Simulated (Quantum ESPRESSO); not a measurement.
# Electron bands of TlSe

A single layer of TlSe with a hexagonal cell, 5.5 Å from its lowest to its highest nuclei; a = 4.243 Å in the plane. The plot shows bands taken from a PBE calculation by Quantum ESPRESSO (a plane-wave cutoff of 1415 eV). Dots are the computed points. Zero is the top of the valence band.

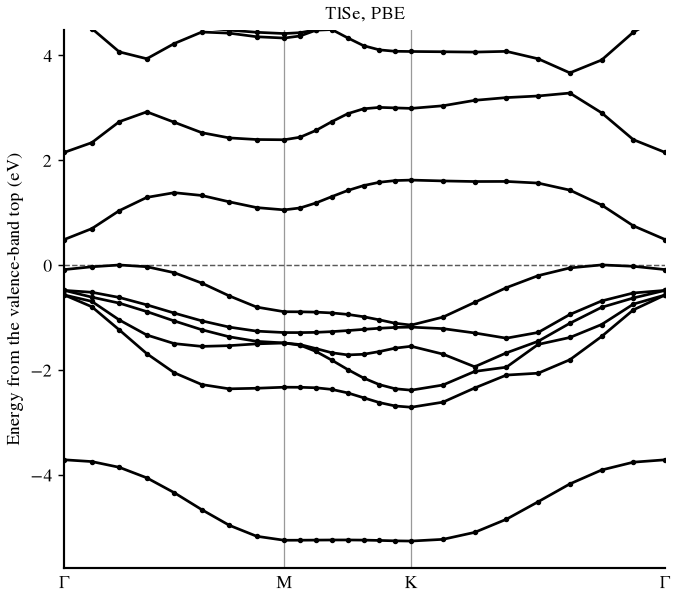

## Exercises

1. Where on the path does the valence band peak?
2. Where does the lowest empty state lie?
3. Is the gap on this path direct, and how large is it?

## Answers

1. Between Γ and K (about 25 % of the way from Γ). Another maximum, between Γ and M (about 25 % of the way from Γ), lies only 1 meV lower.
2. At Γ.
3. Indirect, 0.48 eV; the smallest vertical gap is 0.57 eV.

Spin–orbit coupling is left out.

Measured cost of this study's runs, whether or not they are used above (Quantum ESPRESSO's pw.x, PBE, TlSe, 4 atoms, cutoff 104 Ry), all on 4 MPI ranks of Arm Neoverse V1, shared host:

| run | k-mesh | wall time |
| --- | --- | --- |
| SCF | 9×9×1 | 2.6 min |
| bands at fixed density | – | 72 s |

Each time is that of one step. Some steps read the files of earlier runs, which need not all be listed here.

[This study's Quantum ESPRESSO runs used version 7.5.]
